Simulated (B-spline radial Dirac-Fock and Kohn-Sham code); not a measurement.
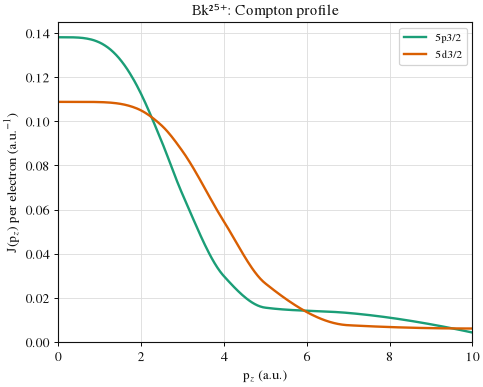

Compton profiles of the subshells 5p3/2 and 5d3/2, per electron. Species: berkelium in charge state +25 (Bk²⁵⁺) ([Xe] 4f14 5d4). Level of theory: the impulse approximation on Dirac–Fock orbitals (average of configuration); calculated with a B-spline radial code. Open shells are averaged over j.

**Which of the subshells shown has the highest J(0), and what does that say?**

5p3/2, J(0) = 0.138 a.u.⁻¹. J(0) is half the mean of 1/p, so of those shown it has the most weight at low momentum.
